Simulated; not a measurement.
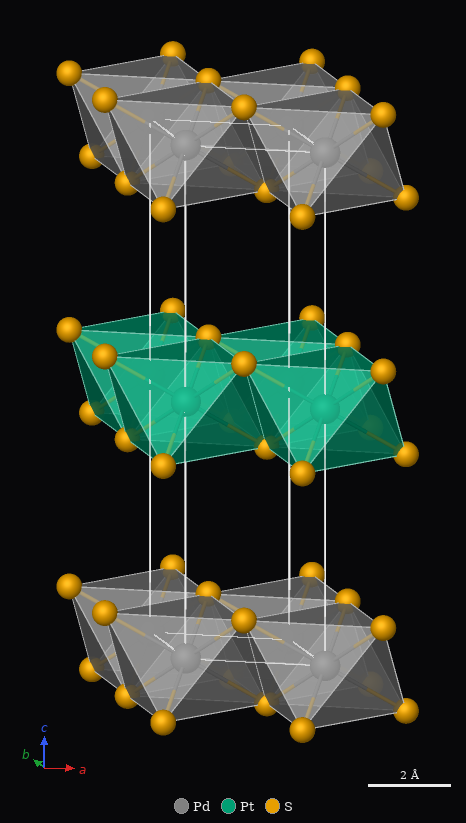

An orthographic polyhedral view of the structure, slightly off an axis. One conventional unit cell is outlined, and atoms on its boundary appear in each equivalent place. Some neighbours outside the box are added.

PdPtS₄, space group P-3m1 (No. 164), a = 3.567 Å, b = 3.567 Å, c = 12.891 Å, α = 90.00°, β = 90.00°, γ = 120.00°. Its origin is a structure type filled with these elements by a generator (whether the compound takes this form wasn't checked). Earlier steps of the study may have refined or changed the cell and positions. It went into a calculation with the program.

This one geometry was computed with an electronic-structure code (DFT, plane waves, PAW) at three levels of theory: HSE06, PBE and PBE with spin-orbit coupling.

Which level gives the highest pressure at this volume, and what does that say about its equilibrium volume?

Highest: PBE (0.0 GPa) and PBE with spin-orbit coupling (0.0 GPa), which points to the largest equilibrium volume. Lowest, with the smallest volume: HSE06 (-3.5 GPa). Levels within 0.5 GPa of each other can't be told apart.

How does the band gap change with the level of theory?

PBE with spin-orbit coupling: a gap of 1.04 eV, indirect; PBE: a gap of 1.05 eV, indirect; HSE06: a gap of 1.71 eV, indirect.

Collect the results in a table.

| level | cutoff (eV) | k-mesh of the run's cell | gap (eV) | pressure (GPa) |
| --- | --- | --- | --- | --- |
| HSE06 | 420 | 6×6×2 | 1.71 | -3.5 |
| PBE | 420 | 12×12×2 | 1.05 | 0.0 |
| PBE with spin-orbit coupling | 420 | 12×12×2 | 1.04 | 0.0 |

Gaps are taken on the k-mesh, the band path or extra points of each run.

Wall-clock times with 6 atoms in the input: PBE single point, 1.7 min; PBE single point with spin-orbit coupling, 2.9 min; HSE06 single point, 18 min. They ran on one thread of Intel Xeon Platinum 8488C (Sapphire Rapids). Launch command: `dft run input.yaml --threads 1 --pin off --max-ram 2560MiB --backend cpu --events-out ev --progress --plain --runs-dir out`. Each time covers all that its run computed. The hosts were shared, so the times are rough. The program was a development build.
